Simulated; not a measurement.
# Molecular dynamics, with input and output: GeH2Cl3F (part 1 of 3)

The run: molecular dynamics of GeH2Cl3F. Method and program: RKS PBE0-D4/def2-SVP.

It belongs to a series of runs on one base structure; here: dynamics from the highest image of the converged band. Figures and captions count atoms from 1; the log counts them from 0 in places.

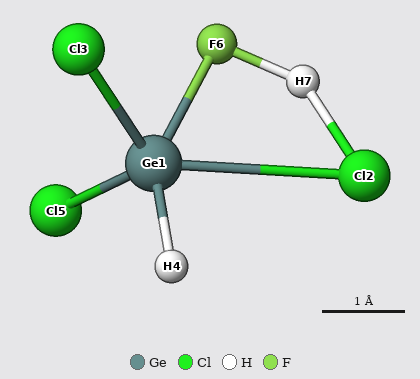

The structure as given in the input (ball-and-stick view, seen at a tilt; atoms are numbered from 1 in the order of the input). Sticks mark near contacts.

The input:
```yaml
crystal:
  periodic: [false, false, false]
  atoms:
    - { symbol: Ge, position_ang: [0.152911, -0.220167, -0.089006] }
    - { symbol: Cl, position_ang: [-0.025347, 0.045301, 2.48963] }
    - { symbol: Cl, position_ang: [1.966877, 0.214448, -1.131526] }
    - { symbol: H, position_ang: [-0.623543, 1.093285, -0.059234] }
    - { symbol: Cl, position_ang: [-1.116077, -1.641009, -1.052226] }
    - { symbol: F, position_ang: [1.046553, -1.640102, 0.901457] }
    - { symbol: H, position_ang: [0.722727, -1.141257, 1.897905] }
basis:
  gaussian: { orbitals: def2-SVP }
hamiltonian:
  xc: pbe0
  dispersion: d4
md:
  timestep: 0.5
  n_steps: 200
  ensemble: nve
  temperature: 100.0
  initial_velocities: maxwell_boltzmann
  seed: 4109
```

Run as:
```bash
dft run input.yaml --threads 4 --pin off --max-ram 5120MiB --backend cpu --events-out ev --progress --plain --runs-dir out
```

Log:
```
Engine: dft, x86_64-unknown-linux-gnu
Functional definition: PBE0
  parameter a = 0.25
  parameter kappa = 0.804
  parameter beta = 0.06672455060314922
  exchange = (1 - a)*pbe_x(kappa = kappa, mu = beta*pi^2/3) + a*exact_x
  correlation = pbe_c(beta = beta)
1096 factors; integrals over basis functions are off by at most 3.0e-4 eV
mean field evaluation 1: about -96793.2051 eV, gradient 3.2e1 eV
mean field evaluation 2: about -96791.3152 eV, gradient 4.8e1 eV
mean field evaluation 4: about -96795.0001 eV, gradient 1.7e0 eV
mean field evaluation 8: about -96795.0211 eV, gradient 8.6e-2 eV
mean field -96795.02111753 eV, -3557.1514160473 hartree, gradient 4.7e-5 eV, S^2 0.000000; 0 other end points of the search recorded, 0 dependent functions left out
the calculation of the forces begins
reference -96795.02113902 eV, -3557.1514168371 hartree; 47, 47 occupied and 63, 63 virtual orbitals, 1096 factors
md step     0: t =     0.00 fs  T =   100.0 K  F+E_penalty+E_count = -96795.21562606 eV  E_kin = 0.064630 eV  conserved = -96795.15099606 eV  (26 SCF iters)
these checks for a lower state are left out or cut short: starts, cluster_reference, orbital_swaps, neighbouring_geometries, increment
1096 factors; integrals over basis functions are off by at most 3.0e-4 eV
mean field evaluation 16: about -96795.0040 eV, gradient 5.8e-1 eV
mean field -96795.02026419 eV, -3557.1513846879 hartree, gradient 7.4e-6 eV, S^2 0.000000; 0 other end points of the search recorded, 0 dependent functions left out
the calculation of the forces begins
reference -96795.02028568 eV, -3557.1513854774 hartree; 47, 47 occupied and 63, 63 virtual orbitals, 1096 factors
md step     1: t =     0.50 fs  T =    98.6 K  F+E_penalty+E_count = -96795.21473675 eV  E_kin = 0.063747 eV  conserved = -96795.15099003 eV  (31 SCF iters)
[... from here on the SCF iterations and repeated set-up lines of each step are left out, up to the last step ...]
md step     2: t =     1.00 fs  T =    94.7 K  F+E_penalty+E_count = -96795.21215657 eV  E_kin = 0.061184 eV  conserved = -96795.15097285 eV  (32 SCF iters)
md step     3: t =     1.50 fs  T =    88.5 K  F+E_penalty+E_count = -96795.20815699 eV  E_kin = 0.057209 eV  conserved = -96795.15094755 eV  (25 SCF iters)
md step     4: t =     2.00 fs  T =    80.8 K  F+E_penalty+E_count = -96795.20313785 eV  E_kin = 0.052220 eV  conserved = -96795.15091746 eV  (25 SCF iters)
md step     5: t =     2.50 fs  T =    72.2 K  F+E_penalty+E_count = -96795.19757663 eV  E_kin = 0.046691 eV  conserved = -96795.15088589 eV  (24 SCF iters)
md step     6: t =     3.00 fs  T =    63.6 K  F+E_penalty+E_count = -96795.19197449 eV  E_kin = 0.041118 eV  conserved = -96795.15085625 eV  (25 SCF iters)
md step     7: t =     3.50 fs  T =    55.7 K  F+E_penalty+E_count = -96795.18680400 eV  E_kin = 0.035973 eV  conserved = -96795.15083120 eV  (25 SCF iters)
md step     8: t =     4.00 fs  T =    49.0 K  F+E_penalty+E_count = -96795.18246495 eV  E_kin = 0.031652 eV  conserved = -96795.15081288 eV  (25 SCF iters)
md step     9: t =     4.50 fs  T =    44.0 K  F+E_penalty+E_count = -96795.17925012 eV  E_kin = 0.028447 eV  conserved = -96795.15080276 eV  (25 SCF iters)
md step    10: t =     5.00 fs  T =    41.0 K  F+E_penalty+E_count = -96795.17732317 eV  E_kin = 0.026522 eV  conserved = -96795.15080110 eV  (25 SCF iters)
md step    11: t =     5.50 fs  T =    40.1 K  F+E_penalty+E_count = -96795.17671152 eV  E_kin = 0.025904 eV  conserved = -96795.15080763 eV  (24 SCF iters)
md step    12: t =     6.00 fs  T =    41.0 K  F+E_penalty+E_count = -96795.17731237 eV  E_kin = 0.026491 eV  conserved = -96795.15082105 eV  (24 SCF iters)
md step    13: t =     6.50 fs  T =    43.4 K  F+E_penalty+E_count = -96795.17891335 eV  E_kin = 0.028074 eV  conserved = -96795.15083935 eV  (24 SCF iters)
md step    14: t =     7.00 fs  T =    47.0 K  F+E_penalty+E_count = -96795.18122514 eV  E_kin = 0.030365 eV  conserved = -96795.15086008 eV  (24 SCF iters)
md step    15: t =     7.50 fs  T =    51.1 K  F+E_penalty+E_count = -96795.18392244 eV  E_kin = 0.033042 eV  conserved = -96795.15088031 eV  (24 SCF iters)
md step    16: t =     8.00 fs  T =    55.4 K  F+E_penalty+E_count = -96795.18668928 eV  E_kin = 0.035792 eV  conserved = -96795.15089737 eV  (25 SCF iters)
md step    17: t =     8.50 fs  T =    59.3 K  F+E_penalty+E_count = -96795.18926073 eV  E_kin = 0.038351 eV  conserved = -96795.15090924 eV  (25 SCF iters)
md step    18: t =     9.00 fs  T =    62.7 K  F+E_penalty+E_count = -96795.19145422 eV  E_kin = 0.040539 eV  conserved = -96795.15091509 eV  (25 SCF iters)
md step    19: t =     9.50 fs  T =    65.4 K  F+E_penalty+E_count = -96795.19318325 eV  E_kin = 0.042268 eV  conserved = -96795.15091511 eV  (24 SCF iters)
md step    20: t =    10.00 fs  T =    67.4 K  F+E_penalty+E_count = -96795.19445088 eV  E_kin = 0.043540 eV  conserved = -96795.15091093 eV  (27 SCF iters)
md step    21: t =    10.50 fs  T =    68.7 K  F+E_penalty+E_count = -96795.19532327 eV  E_kin = 0.044418 eV  conserved = -96795.15090538 eV  (24 SCF iters)
md step    22: t =    11.00 fs  T =    69.6 K  F+E_penalty+E_count = -96795.19588884 eV  E_kin = 0.044988 eV  conserved = -96795.15090102 eV  (24 SCF iters)
md step    23: t =    11.50 fs  T =    70.1 K  F+E_penalty+E_count = -96795.19621649 eV  E_kin = 0.045317 eV  conserved = -96795.15089996 eV  (24 SCF iters)
md step    24: t =    12.00 fs  T =    70.3 K  F+E_penalty+E_count = -96795.19632332 eV  E_kin = 0.045420 eV  conserved = -96795.15090297 eV  (24 SCF iters)
md step    25: t =    12.50 fs  T =    70.0 K  F+E_penalty+E_count = -96795.19616288 eV  E_kin = 0.045254 eV  conserved = -96795.15090920 eV  (24 SCF iters)
md step    26: t =    13.00 fs  T =    69.2 K  F+E_penalty+E_count = -96795.19563816 eV  E_kin = 0.044722 eV  conserved = -96795.15091642 eV  (24 SCF iters)
md step    27: t =    13.50 fs  T =    67.6 K  F+E_penalty+E_count = -96795.19463571 eV  E_kin = 0.043714 eV  conserved = -96795.15092173 eV  (25 SCF iters)
md step    28: t =    14.00 fs  T =    65.2 K  F+E_penalty+E_count = -96795.19307103 eV  E_kin = 0.042149 eV  conserved = -96795.15092237 eV  (25 SCF iters)
md step    29: t =    14.50 fs  T =    61.9 K  F+E_penalty+E_count = -96795.19093211 eV  E_kin = 0.040016 eV  conserved = -96795.15091608 eV  (25 SCF iters)
md step    30: t =    15.00 fs  T =    57.9 K  F+E_penalty+E_count = -96795.18831139 eV  E_kin = 0.037408 eV  conserved = -96795.15090292 eV  (25 SCF iters)
md step    31: t =    15.50 fs  T =    53.4 K  F+E_penalty+E_count = -96795.18541348 eV  E_kin = 0.034530 eV  conserved = -96795.15088335 eV  (25 SCF iters)
md step    32: t =    16.00 fs  T =    49.0 K  F+E_penalty+E_count = -96795.18254392 eV  E_kin = 0.031684 eV  conserved = -96795.15085950 eV  (25 SCF iters)
md step    33: t =    16.50 fs  T =    45.2 K  F+E_penalty+E_count = -96795.18007632 eV  E_kin = 0.029242 eV  conserved = -96795.15083428 eV  (25 SCF iters)
md step    34: t =    17.00 fs  T =    42.7 K  F+E_penalty+E_count = -96795.17840703 eV  E_kin = 0.027596 eV  conserved = -96795.15081082 eV  (25 SCF iters)
md step    35: t =    17.50 fs  T =    42.0 K  F+E_penalty+E_count = -96795.17790505 eV  E_kin = 0.027113 eV  conserved = -96795.15079244 eV  (25 SCF iters)
md step    36: t =    18.00 fs  T =    43.4 K  F+E_penalty+E_count = -96795.17886247 eV  E_kin = 0.028081 eV  conserved = -96795.15078130 eV  (25 SCF iters)
md step    37: t =    18.50 fs  T =    47.5 K  F+E_penalty+E_count = -96795.18145513 eV  E_kin = 0.030676 eV  conserved = -96795.15077958 eV  (24 SCF iters)
md step    38: t =    19.00 fs  T =    54.0 K  F+E_penalty+E_count = -96795.18571219 eV  E_kin = 0.034924 eV  conserved = -96795.15078812 eV  (24 SCF iters)
md step    39: t =    19.50 fs  T =    63.0 K  F+E_penalty+E_count = -96795.19150161 eV  E_kin = 0.040695 eV  conserved = -96795.15080701 eV  (25 SCF iters)
md step    40: t =    20.00 fs  T =    73.8 K  F+E_penalty+E_count = -96795.19852967 eV  E_kin = 0.047694 eV  conserved = -96795.15083538 eV  (25 SCF iters)
md step    41: t =    20.50 fs  T =    85.8 K  F+E_penalty+E_count = -96795.20635611 eV  E_kin = 0.055485 eV  conserved = -96795.15087155 eV  (25 SCF iters)
md step    42: t =    21.00 fs  T =    98.3 K  F+E_penalty+E_count = -96795.21442391 eV  E_kin = 0.063511 eV  conserved = -96795.15091282 eV  (27 SCF iters)
md step    43: t =    21.50 fs  T =   110.1 K  F+E_penalty+E_count = -96795.22210370 eV  E_kin = 0.071148 eV  conserved = -96795.15095547 eV  (31 SCF iters)
md step    44: t =    22.00 fs  T =   120.3 K  F+E_penalty+E_count = -96795.22875275 eV  E_kin = 0.077757 eV  conserved = -96795.15099572 eV  (31 SCF iters)
md step    45: t =    22.50 fs  T =   128.0 K  F+E_penalty+E_count = -96795.23378272 eV  E_kin = 0.082755 eV  conserved = -96795.15102805 eV  (31 SCF iters)
md step    46: t =    23.00 fs  T =   132.6 K  F+E_penalty+E_count = -96795.23673951 eV  E_kin = 0.085692 eV  conserved = -96795.15104782 eV  (31 SCF iters)
md step    47: t =    23.50 fs  T =   133.6 K  F+E_penalty+E_count = -96795.23738068 eV  E_kin = 0.086331 eV  conserved = -96795.15105001 eV  (31 SCF iters)
md step    48: t =    24.00 fs  T =   131.1 K  F+E_penalty+E_count = -96795.23574741 eV  E_kin = 0.084716 eV  conserved = -96795.15103151 eV  (31 SCF iters)
md step    49: t =    24.50 fs  T =   125.7 K  F+E_penalty+E_count = -96795.23221091 eV  E_kin = 0.081220 eV  conserved = -96795.15099126 eV  (31 SCF iters)
md step    50: t =    25.00 fs  T =   118.4 K  F+E_penalty+E_count = -96795.22747945 eV  E_kin = 0.076547 eV  conserved = -96795.15093225 eV  (31 SCF iters)
md step    51: t =    25.50 fs  T =   110.9 K  F+E_penalty+E_count = -96795.22254549 eV  E_kin = 0.071684 eV  conserved = -96795.15086178 eV  (31 SCF iters)
md step    52: t =    26.00 fs  T =   104.9 K  F+E_penalty+E_count = -96795.21856480 eV  E_kin = 0.067773 eV  conserved = -96795.15079150 eV  (25 SCF iters)
md step    53: t =    26.50 fs  T =   102.0 K  F+E_penalty+E_count = -96795.21667269 eV  E_kin = 0.065937 eV  conserved = -96795.15073540 eV  (25 SCF iters)
md step    54: t =    27.00 fs  T =   103.8 K  F+E_penalty+E_count = -96795.21776727 eV  E_kin = 0.067061 eV  conserved = -96795.15070620 eV  (24 SCF iters)
md step    55: t =    27.50 fs  T =   110.8 K  F+E_penalty+E_count = -96795.22231165 eV  E_kin = 0.071599 eV  conserved = -96795.15071217 eV  (25 SCF iters)
md step    56: t =    28.00 fs  T =   122.9 K  F+E_penalty+E_count = -96795.23021173 eV  E_kin = 0.079458 eV  conserved = -96795.15075359 eV  (25 SCF iters)
md step    57: t =    28.50 fs  T =   139.2 K  F+E_penalty+E_count = -96795.24081494 eV  E_kin = 0.089993 eV  conserved = -96795.15082240 eV  (25 SCF iters)
md step    58: t =    29.00 fs  T =   158.0 K  F+E_penalty+E_count = -96795.25303639 eV  E_kin = 0.102132 eV  conserved = -96795.15090415 eV  (25 SCF iters)
md step    59: t =    29.50 fs  T =   177.3 K  F+E_penalty+E_count = -96795.26558009 eV  E_kin = 0.114597 eV  conserved = -96795.15098298 eV  (31 SCF iters)
md step    60: t =    30.00 fs  T =   195.2 K  F+E_penalty+E_count = -96795.27718984 eV  E_kin = 0.126145 eV  conserved = -96795.15104464 eV  (31 SCF iters)
md step    61: t =    30.50 fs  T =   210.1 K  F+E_penalty+E_count = -96795.28687011 eV  E_kin = 0.135790 eV  conserved = -96795.15108049 eV  (27 SCF iters)
md step    62: t =    31.00 fs  T =   221.2 K  F+E_penalty+E_count = -96795.29402791 eV  E_kin = 0.142940 eV  conserved = -96795.15108753 eV  (30 SCF iters)
md step    63: t =    31.50 fs  T =   228.2 K  F+E_penalty+E_count = -96795.29852529 eV  E_kin = 0.147457 eV  conserved = -96795.15106824 eV  (30 SCF iters)
md step    64: t =    32.00 fs  T =   231.5 K  F+E_penalty+E_count = -96795.30064937 eV  E_kin = 0.149622 eV  conserved = -96795.15102748 eV  (30 SCF iters)
md step    65: t =    32.50 fs  T =   232.2 K  F+E_penalty+E_count = -96795.30103067 eV  E_kin = 0.150058 eV  conserved = -96795.15097266 eV  (30 SCF iters)
md step    66: t =    33.00 fs  T =   231.5 K  F+E_penalty+E_count = -96795.30052973 eV  E_kin = 0.149619 eV  conserved = -96795.15091112 eV  (30 SCF iters)
md step    67: t =    33.50 fs  T =   231.0 K  F+E_penalty+E_count = -96795.30011834 eV  E_kin = 0.149268 eV  conserved = -96795.15085003 eV  (25 SCF iters)
md step    68: t =    34.00 fs  T =   232.0 K  F+E_penalty+E_count = -96795.30076561 eV  E_kin = 0.149970 eV  conserved = -96795.15079558 eV  (25 SCF iters)
md step    69: t =    34.50 fs  T =   236.1 K  F+E_penalty+E_count = -96795.30333657 eV  E_kin = 0.152583 eV  conserved = -96795.15075318 eV  (25 SCF iters)
md step    70: t =    35.00 fs  T =   244.1 K  F+E_penalty+E_count = -96795.30850370 eV  E_kin = 0.157776 eV  conserved = -96795.15072777 eV  (25 SCF iters)
md step    71: t =    35.50 fs  T =   256.8 K  F+E_penalty+E_count = -96795.31666970 eV  E_kin = 0.165946 eV  conserved = -96795.15072351 eV  (25 SCF iters)
md step    72: t =    36.00 fs  T =   274.1 K  F+E_penalty+E_count = -96795.32790182 eV  E_kin = 0.177158 eV  conserved = -96795.15074429 eV  (29 SCF iters)
md step    73: t =    36.50 fs  T =   295.7 K  F+E_penalty+E_count = -96795.34187740 eV  E_kin = 0.191084 eV  conserved = -96795.15079291 eV  (30 SCF iters)
md step    74: t =    37.00 fs  T =   320.3 K  F+E_penalty+E_count = -96795.35784937 eV  E_kin = 0.206979 eV  conserved = -96795.15087035 eV  (30 SCF iters)
md step    75: t =    37.50 fs  T =   346.1 K  F+E_penalty+E_count = -96795.37464623 eV  E_kin = 0.223673 eV  conserved = -96795.15097341 eV  (30 SCF iters)
md step    76: t =    38.00 fs  T =   370.8 K  F+E_penalty+E_count = -96795.39073629 eV  E_kin = 0.239644 eV  conserved = -96795.15109255 eV  (31 SCF iters)
md step    77: t =    38.50 fs  T =   391.7 K  F+E_penalty+E_count = -96795.40439316 eV  E_kin = 0.253184 eV  conserved = -96795.15120963 eV  (30 SCF iters)
md step    78: t =    39.00 fs  T =   406.5 K  F+E_penalty+E_count = -96795.41399707 eV  E_kin = 0.262702 eV  conserved = -96795.15129536 eV  (30 SCF iters)
md step    79: t =    39.50 fs  T =   413.4 K  F+E_penalty+E_count = -96795.41848179 eV  E_kin = 0.267167 eV  conserved = -96795.15131484 eV  (30 SCF iters)
md step    80: t =    40.00 fs  T =   412.5 K  F+E_penalty+E_count = -96795.41784992 eV  E_kin = 0.266610 eV  conserved = -96795.15123948 eV  (27 SCF iters)
md step    81: t =    40.50 fs  T =   406.2 K  F+E_penalty+E_count = -96795.41356828 eV  E_kin = 0.262502 eV  conserved = -96795.15106619 eV  (30 SCF iters)
md step    82: t =    41.00 fs  T =   398.8 K  F+E_penalty+E_count = -96795.40855879 eV  E_kin = 0.257724 eV  conserved = -96795.15083434 eV  (31 SCF iters)
md step    83: t =    41.50 fs  T =   396.0 K  F+E_penalty+E_count = -96795.40654878 eV  E_kin = 0.255924 eV  conserved = -96795.15062465 eV  (31 SCF iters)
md step    84: t =    42.00 fs  T =   402.8 K  F+E_penalty+E_count = -96795.41082669 eV  E_kin = 0.260298 eV  conserved = -96795.15052850 eV  (25 SCF iters)
md step    85: t =    42.50 fs  T =   421.3 K  F+E_penalty+E_count = -96795.42287601 eV  E_kin = 0.272278 eV  conserved = -96795.15059791 eV  (24 SCF iters)
md step    86: t =    43.00 fs  T =   449.9 K  F+E_penalty+E_count = -96795.44160931 eV  E_kin = 0.290796 eV  conserved = -96795.15081301 eV  (31 SCF iters)
md step    87: t =    43.50 fs  T =   483.7 K  F+E_penalty+E_count = -96795.46368050 eV  E_kin = 0.312590 eV  conserved = -96795.15109085 eV  (31 SCF iters, 3 dispersion substeps)
md step    88: t =    44.00 fs  T =   515.9 K  F+E_penalty+E_count = -96795.48473828 eV  E_kin = 0.333407 eV  conserved = -96795.15133080 eV  (31 SCF iters, 3 dispersion substeps)
md step    89: t =    44.50 fs  T =   540.8 K  F+E_penalty+E_count = -96795.50096145 eV  E_kin = 0.349500 eV  conserved = -96795.15146168 eV  (31 SCF iters, 3 dispersion substeps)
md step    90: t =    45.00 fs  T =   555.0 K  F+E_penalty+E_count = -96795.51017803 eV  E_kin = 0.358716 eV  conserved = -96795.15146192 eV  (31 SCF iters, 3 dispersion substeps)
md step    91: t =    45.50 fs  T =   558.4 K  F+E_penalty+E_count = -96795.51224134 eV  E_kin = 0.360889 eV  conserved = -96795.15135262 eV  (31 SCF iters, 3 dispersion substeps)
md step    92: t =    46.00 fs  T =   553.3 K  F+E_penalty+E_count = -96795.50874731 eV  E_kin = 0.357571 eV  conserved = -96795.15117629 eV  (31 SCF iters, 3 dispersion substeps)
md step    93: t =    46.50 fs  T =   543.7 K  F+E_penalty+E_count = -96795.50239167 eV  E_kin = 0.351412 eV  conserved = -96795.15098015 eV  (31 SCF iters, 3 dispersion substeps)
md step    94: t =    47.00 fs  T =   534.5 K  F+E_penalty+E_count = -96795.49624216 eV  E_kin = 0.345440 eV  conserved = -96795.15080189 eV  (31 SCF iters, 3 dispersion substeps)
md step    95: t =    47.50 fs  T =   529.8 K  F+E_penalty+E_count = -96795.49311111 eV  E_kin = 0.342440 eV  conserved = -96795.15067096 eV  (25 SCF iters, 3 dispersion substeps)
md step    96: t =    48.00 fs  T =   533.0 K  F+E_penalty+E_count = -96795.49507576 eV  E_kin = 0.344469 eV  conserved = -96795.15060675 eV  (24 SCF iters, 3 dispersion substeps)
md step    97: t =    48.50 fs  T =   545.5 K  F+E_penalty+E_count = -96795.50315722 eV  E_kin = 0.352537 eV  conserved = -96795.15062019 eV  (24 SCF iters, 3 dispersion substeps)
md step    98: t =    49.00 fs  T =   567.0 K  F+E_penalty+E_count = -96795.51714239 eV  E_kin = 0.366429 eV  conserved = -96795.15071382 eV  (24 SCF iters, 3 dispersion substeps)
md step    99: t =    49.50 fs  T =   595.2 K  F+E_penalty+E_count = -96795.53556133 eV  E_kin = 0.384675 eV  conserved = -96795.15088643 eV  (26 SCF iters, 3 dispersion substeps)
md step   100: t =    50.00 fs  T =   626.2 K  F+E_penalty+E_count = -96795.55581420 eV  E_kin = 0.404714 eV  conserved = -96795.15110059 eV  (31 SCF iters, 3 dispersion substeps)
md step   101: t =    50.50 fs  T =   655.0 K  F+E_penalty+E_count = -96795.57461542 eV  E_kin = 0.423295 eV  conserved = -96795.15132028 eV  (30 SCF iters, 3 dispersion substeps)
md step   102: t =    51.00 fs  T =   676.4 K  F+E_penalty+E_count = -96795.58866560 eV  E_kin = 0.437181 eV  conserved = -96795.15148412 eV  (31 SCF iters, 3 dispersion substeps)
md step   103: t =    51.50 fs  T =   687.1 K  F+E_penalty+E_count = -96795.59562772 eV  E_kin = 0.444095 eV  conserved = -96795.15153313 eV  (31 SCF iters, 3 dispersion substeps)
md step   104: t =    52.00 fs  T =   686.5 K  F+E_penalty+E_count = -96795.59510219 eV  E_kin = 0.443694 eV  conserved = -96795.15140801 eV  (31 SCF iters, 3 dispersion substeps)
md step   105: t =    52.50 fs  T =   677.9 K  F+E_penalty+E_count = -96795.58928296 eV  E_kin = 0.438151 eV  conserved = -96795.15113216 eV  (31 SCF iters, 3 dispersion substeps)
md step   106: t =    53.00 fs  T =   668.1 K  F+E_penalty+E_count = -96795.58260683 eV  E_kin = 0.431806 eV  conserved = -96795.15080059 eV  (31 SCF iters, 3 dispersion substeps)
md step   107: t =    53.50 fs  T =   664.9 K  F+E_penalty+E_count = -96795.58026698 eV  E_kin = 0.429709 eV  conserved = -96795.15055784 eV  (31 SCF iters, 3 dispersion substeps)
md step   108: t =    54.00 fs  T =   673.8 K  F+E_penalty+E_count = -96795.58601826 eV  E_kin = 0.435497 eV  conserved = -96795.15052149 eV  (23 SCF iters, 3 dispersion substeps)
md step   109: t =    54.50 fs  T =   695.8 K  F+E_penalty+E_count = -96795.60042812 eV  E_kin = 0.449722 eV  conserved = -96795.15070609 eV  (24 SCF iters, 3 dispersion substeps)
```

The PBE0-D4/def2-SVP dynamics run behind this (7 atoms in its input) took 4.7 min of wall time on 4 threads of Intel Xeon Platinum 8488C (Sapphire Rapids), with a peak memory of 0.3 GiB. The host was shared with other jobs. The program was a development build.
